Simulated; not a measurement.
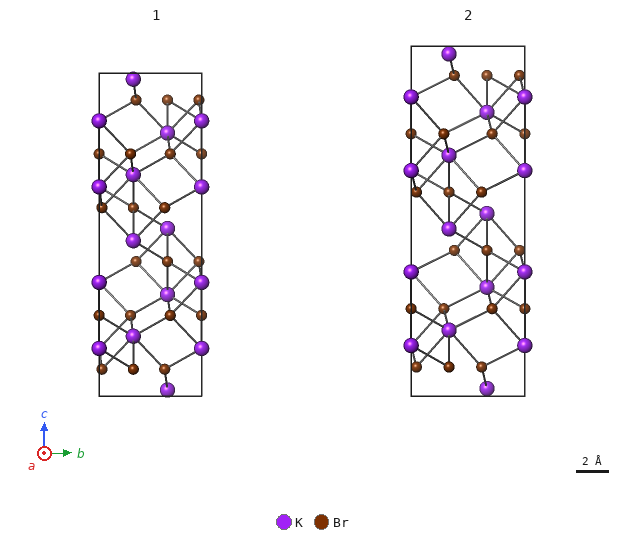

Two geometries of a crystal of K₂Br₃ (built on the corundum_167 type) (coarse preliminary run), drawn at one scale. One is the start of a relaxation, the other its converged end. The picture is a ball-and-stick view of the conventional cell (3 times the calculation's cell), seen along the a axis. Lengths and directions refer to the drawn axes.

The calculation used an electronic-structure code, DFT PBE, scalar-relativistic, plane waves, PAW. Settings: plane-wave cutoff 420 eV; k-point mesh 3 × 3 × 3; occupations gaussian; smearing width 0.1 eV; no spin polarisation; cell and atoms relaxed; force threshold 0.04 eV/Å; at most 70 steps.

**Which one is relaxed?**

Structure 2 is the relaxed one. Case: corundum type (R-3c, No. 167). The largest moves relative to the cell, 0.16 Å, are those of Br atoms. Largest moves by element: Br 0.16 Å, K 0.07 Å. The drawn cell changes as follows: a = b 7.484 → 8.301 Å (+10.9 %), c 20.433 → 22.125 Å (+8.3 %); the volume changes by +33.2 %. Some distances before and after: Br–K 2.916 → 3.273 Å, Br–K 3.100 → 3.332 Å. Bond angles that change, for instance: K–Br–K 120.4° → 114.6°, Br–K–Br 164.2° → 159.5°, K–Br–K 84.7° → 88.7°. The space group stays R-3c (No. 167). The energy falls by 166 meV per atom in 3 accepted moves (4 points after the start). Largest force component: 0.29 eV/Å at the start, 0.025 eV/Å at the end. The pressure goes from 5.75 to 0.17 GPa. At 1 point the geometry stayed and the basis and grid were re-selected for the new cell (energy shift of 1.0 meV per atom at most each time).

Run time: the PBE cell relaxation behind this (10 atoms in its input) took 52 s on one thread of Arm Neoverse V1, with a peak memory of 0.59 GiB. The command was `dft run input.yaml --threads 1 --pin off --max-ram 2560MiB --backend cpu --events-out ev --progress --plain --runs-dir out`. The host was shared, so the time is rough. The program was a development build.
